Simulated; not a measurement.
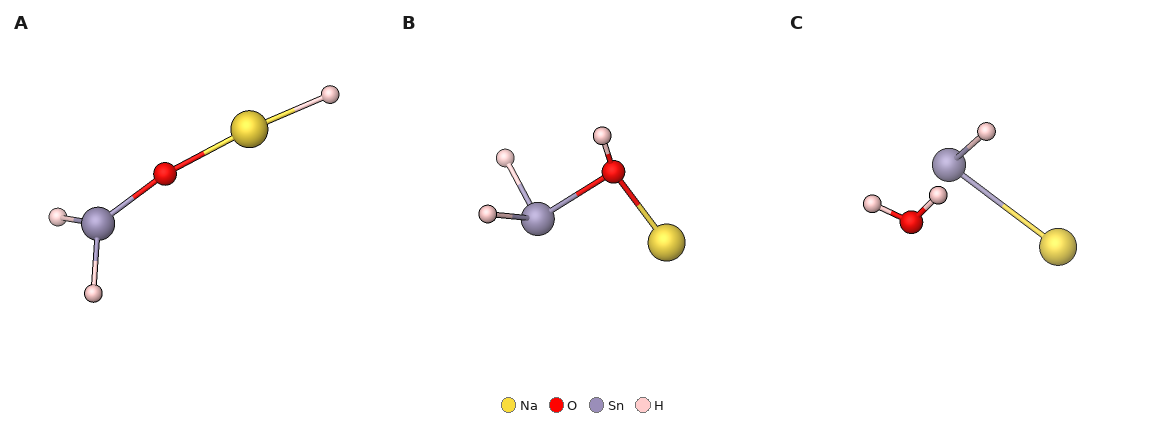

3 stationary structures of one formula. Geometries: PBE-D4/def2-SVP. Electronic energies: PBE-D4/def2-SVP, without zero-point energy. No frequency run is at hand to confirm each as a minimum.

### Rank them by energy, lowest first.

B is lowest; C lies 105.6 kJ/mol above it (C1), A lies 309.1 kJ/mol above it.

Time and hardware: 3 timed runs behind this (inputs of 6 atoms) needed 17 to 66 s of wall time each, on 2 threads of Arm Neoverse V2. The hosts were shared with other jobs. The program was a development build.
